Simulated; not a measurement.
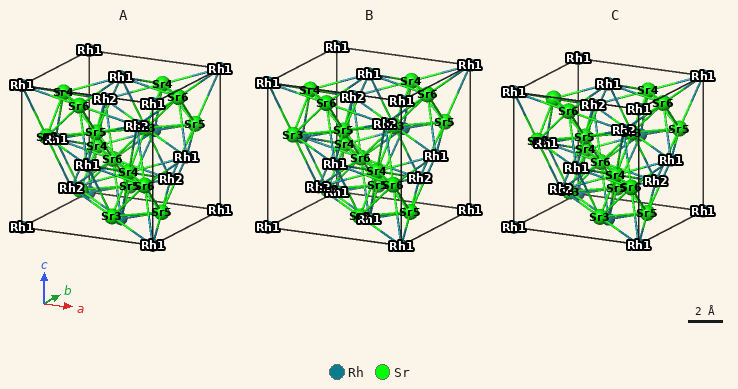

3 geometries from one relaxation of a crystal of Sr₂Rh (a generated structure, set up in Fd-3m), in shuffled order. The picture is a ball-and-stick view of the conventional cell (4 times the calculation's cell), seen from a free direction. Lengths and directions refer to the drawn axes.

The start is a swapped structure.

These are results of DFT, PAW plane waves, r2SCAN, spin-orbit, not measurements. (plane-wave cutoff 500 eV; k-point mesh 6 × 6 × 6; occupations fermi dirac; smearing width 0.1 eV; spin-orbit; potentials kind: paw_fr; cell and atoms relaxed; force threshold 0.03 eV/Å; at most 60 steps)

> Put them in the order of the run, from the start to the converged end.

C, A, B. They are steps 0, 1, 4, at +0.569 eV per cell of the calculation, +48.9 meV per cell of the calculation relative to the last. After 3 accepted moves (4 points after the start) the energy has fallen by 0.569 eV per cell of the calculation. All forces vanish by symmetry, so only the cell relaxes. The pressure goes from 6.86 to 0.01 GPa. The SCF was repeated once at an unchanged geometry on a basis and grid sized afresh for the cell, which shifted the energy by 5.4 meV per cell of the calculation at most. The atoms keep their places relative to the cell (all moves are under 0.005 Å). The volume changes by +22.1 %, with a = b = c 8.340 → 8.914 Å (+6.9 %). Some distances before and after: Rh1–Sr3 3.457 → 3.695 Å, Sr3–Sr4 2.948 → 3.151 Å. The space group stays Fd-3m (No. 227). The program noted that the starting moments weren't kept. The run took of the order of 40 core-minutes on a shared host.
